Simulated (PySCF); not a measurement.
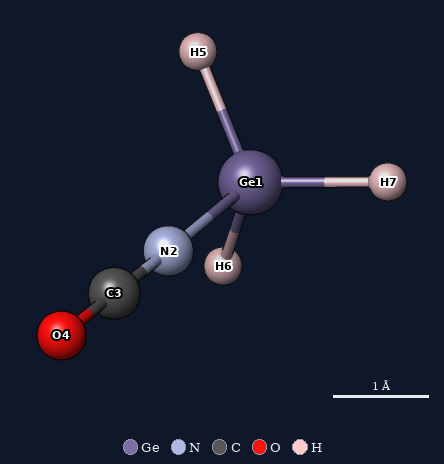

Figure 1. The structure as given in the input (ball-and-stick view, seen at a tilt; atoms are numbered from 1 in the order of the input). Sticks mark near contacts. Bond lengths as drawn: C–N 1.19 Å, C–O 1.16 Å, Ge–H 1.49 Å and Ge–N 1.78 Å.

Run report: CH₃GeNO, single-point calculation

System: CH₃GeNO (Ge(NCO)H3).
Method: RPA (PBE)/6-31G, RKS (PySCF 2.14.0).

The geometry comes from this level: GFN2-xTB.

### Input file (input.py)
```python
# Ge(NCO)H3
from pyscf import gto, dft
from pyscf.gw.rpa import RPA

mol = gto.M(
    atom='''
Ge    -0.004025    -0.001361    -2.061351
N     -0.028270     0.036188     1.305139
C      0.005575     0.004327     3.549019
O      0.027552    -0.014645     5.732465
H      2.710037    -0.003269    -2.830092
H     -1.359696     2.336476    -2.866620
H     -1.351154    -2.357717    -2.828561
''',
    basis='6-31g',
    verbose=3,
    max_memory=1860,
    unit='bohr',
)

mf = dft.RKS(mol)
mf.xc = 'pbe'
mf.conv_tol = 1e-10
mf.grids.level = 4
mf.kernel()
if not mf.converged:
    mf = mf.newton().run(mf.mo_coeff, mf.mo_occ)

rpa = RPA(mf, frozen=12)
rpa.kernel()
e_exx = mf.to_hf().energy_tot(mf.make_rdm1())
e_final = e_exx + rpa.e_corr
print('Final energy', e_final)
```

Run on 1 thread of Intel Xeon (Granite Rapids), 64 GiB of memory available, shared host.

Command:
```bash
OMP_NUM_THREADS=1 python input.py
```

### The program's output
```
converged SCF energy = -2245.9658755988
E(RPA) = -2244.94702313818  E_corr = -0.754660040821332  E_hf = -2244.19236309736
Final energy -2244.5837297600574
```

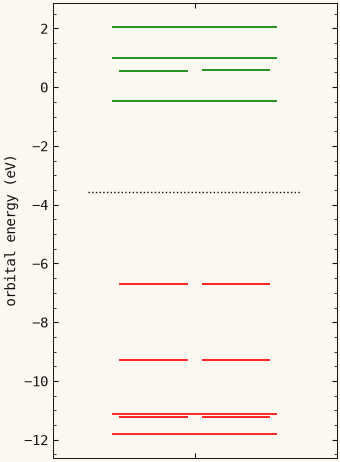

Figure 2. Orbital energies near the frontier (SCF reference); the dotted line parts filled from empty levels, and levels within 0.02 eV of each other stand side by side. Highest filled −6.69 eV, lowest empty −0.48 eV, 6.21 eV apart.

### Summary

- outcome: converged
- total energy: −2244.583730 hartree
- SCF energy: −2245.965876 hartree
- correlation energy: −0.754660 hartree
- basis functions: 60
- HOMO of the SCF reference: −6.69 eV
- LUMO of the SCF reference: −0.48 eV
- wall time: 7.2 s
- peak memory: 0.34 GiB
